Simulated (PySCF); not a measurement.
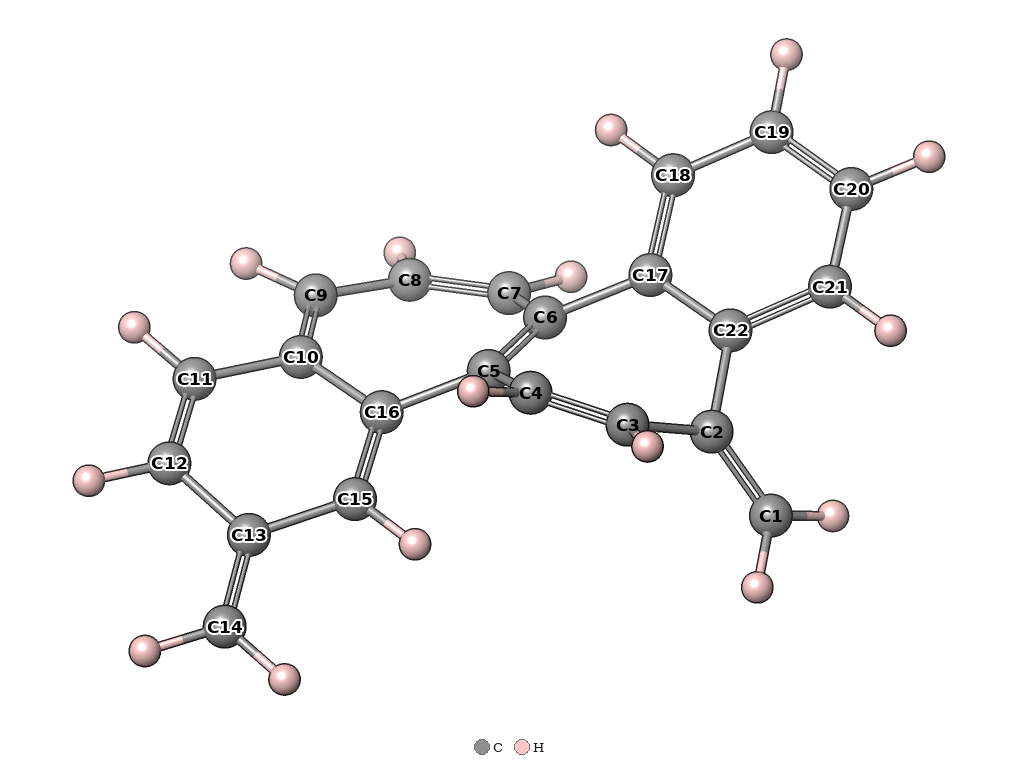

Depth is shown by fading: the farther an atom, the more it takes the colour of the background. The computed structure is the end point of a GFN2-xTB optimisation. No frequency run is at hand to confirm it as a minimum.

**How is the 7-membered ring C2–C3–C4–C5–C6–C17–C22 puckered?**

It is puckered. The Cremer–Pople amplitude Q is 0.80 Å.

**Give the torsion angles round the ring, beginning with the bond from its second to its third atom.**

7°, −43°, −2°, 45°, −10°, −55°, 57°.

The run behind this (38 atoms in its input) took 4.1 min on one thread of AMD EPYC 7R13, with a peak memory of 0.75 GiB. The host was shared, so the time is rough.
